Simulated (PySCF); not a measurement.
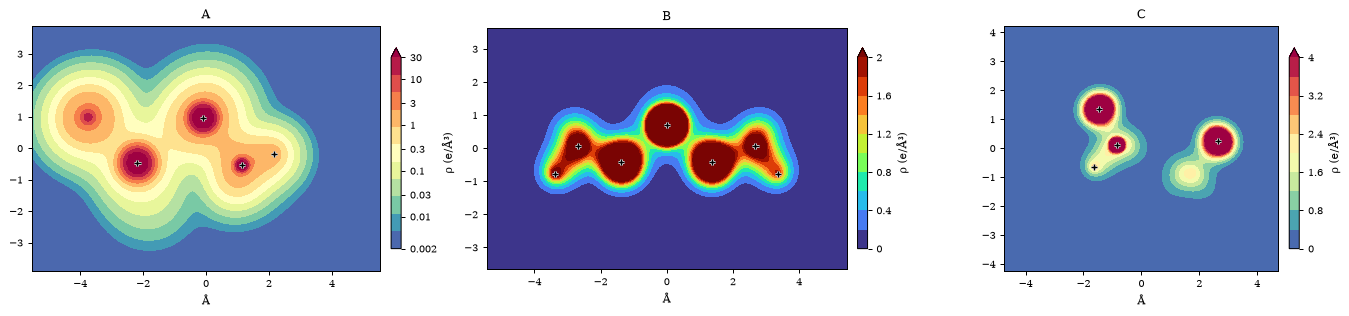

The total electron density of 3 systems, each on a plane through atoms (crosses mark nuclei in the plane).

Theory: CAM-B3LYP/def2-SVPD, SCF density, gas phase in PySCF 2.14.0.

System 1: C₂H₆Cl₃GaSe (SMILES C[Se](C)->[Ga]([Cl])([Cl])[Cl]), the plane of atoms Ga1, Se2 and C4. Geometry: PBE0-D3(BJ)/def2-SVP.

```yaml
atoms:
  - { symbol: Ga, position_ang: [0.5722, 0.7124, -1.7614] }
  - { symbol: Se, position_ang: [0.4864, 0.6950, 0.7657] }
  - { symbol: C, position_ang: [0.9585, -1.1725, 0.9884] }
  - { symbol: C, position_ang: [-1.4445, 0.5509, 0.8711] }
  - { symbol: H, position_ang: [0.3900, -1.7681, 0.2618] }
  - { symbol: H, position_ang: [0.7545, -1.4785, 2.0218] }
  - { symbol: H, position_ang: [2.0325, -1.2463, 0.7721] }
  - { symbol: H, position_ang: [-1.7786, -0.2362, 0.1823] }
  - { symbol: H, position_ang: [-1.7396, 0.3427, 1.9067] }
  - { symbol: H, position_ang: [-1.8390, 1.5219, 0.5437] }
  - { symbol: Cl, position_ang: [2.6865, 0.5566, -2.1642] }
  - { symbol: Cl, position_ang: [-0.4768, 2.5581, -2.1612] }
  - { symbol: Cl, position_ang: [-0.5712, -1.0882, -2.2045] }
```

System 2: C₄H₈F₂Si, the plane of atoms F6, C5 and H13. Geometry: PBE0-D3(BJ)/def2-SVP.

```xyz
15

F    -0.1732   -1.1249   -1.7188
C    -0.7717   -0.8589   -0.4897
C    -1.0198    0.6421   -0.3849
C     0.3244    1.3407   -0.1801
C     1.0231    0.6945    1.0152
F     2.3833    0.9252    0.9866
Si    0.5244   -1.1626    0.8935
H    -1.7080   -1.4373   -0.4356
H    -1.5421    1.0086   -1.2830
H    -1.6890    0.8282    0.4748
H     0.2209    2.4305   -0.0609
H     0.9523    1.1658   -1.0690
H     0.6289    1.1257    1.9548
H     1.6372   -2.0553    0.4693
H    -0.1026   -1.6634    2.1549
```

System 3: C₂H₈GeO₂ (Ge(OMe)2H2), the plane of atoms Ge1, O7 and C8. Geometry: PBE0-D3(BJ)/def2-SVP.

```yaml
atoms:
  - { symbol: Ge, position_ang: [-0.2916, 0.0503, -0.2099] }
  - { symbol: O, position_ang: [-0.1912, 0.0437, 1.5540] }
  - { symbol: C, position_ang: [-1.3546, 0.0133, 2.3292] }
  - { symbol: H, position_ang: [-1.9902, 0.9086, 2.1844] }
  - { symbol: H, position_ang: [-1.0635, -0.0165, 3.3910] }
  - { symbol: H, position_ang: [-1.9790, -0.8801, 2.1312] }
  - { symbol: O, position_ang: [1.4103, -0.0175, -0.6787] }
  - { symbol: C, position_ang: [1.7738, -0.0666, -2.0281] }
  - { symbol: H, position_ang: [1.3694, -0.9564, -2.5495] }
  - { symbol: H, position_ang: [2.8720, -0.1182, -2.0898] }
  - { symbol: H, position_ang: [1.4512, 0.8304, -2.5925] }
  - { symbol: H, position_ang: [-0.9362, 1.3632, -0.7084] }
  - { symbol: H, position_ang: [-1.0399, -1.2063, -0.7105] }
```

> Which map belongs to which system?

Panel A is system 1, C₂H₆Cl₃GaSe: the plane holds Ga, Se, C and H. C–Se (1.94 Å): ρ at the midpoint is about 1 e/Å³. Panel B is system 3, C₂H₈GeO₂: the plane holds Ge, O, C and H. C–O (1.40 Å): the density is about 2.1 e/Å³ at the midpoint, with its minimum of 1.8 e/Å³ about 0.5 Å from C. Panel C is system 2, C₄H₈F₂Si: the plane holds F, C and H. C–F (1.38 Å): ρ at the midpoint is about 2.1 e/Å³, with its minimum of 1.6 e/Å³ about 0.5 Å from C.

Cost: 3 timed runs behind this (TDDFT CAM-B3LYP/def2-SVPD; inputs of 13 to 15 atoms) took 55 s to 3 min of wall time each, on one thread of Arm Neoverse V1. The hosts were shared, so the times are rough.
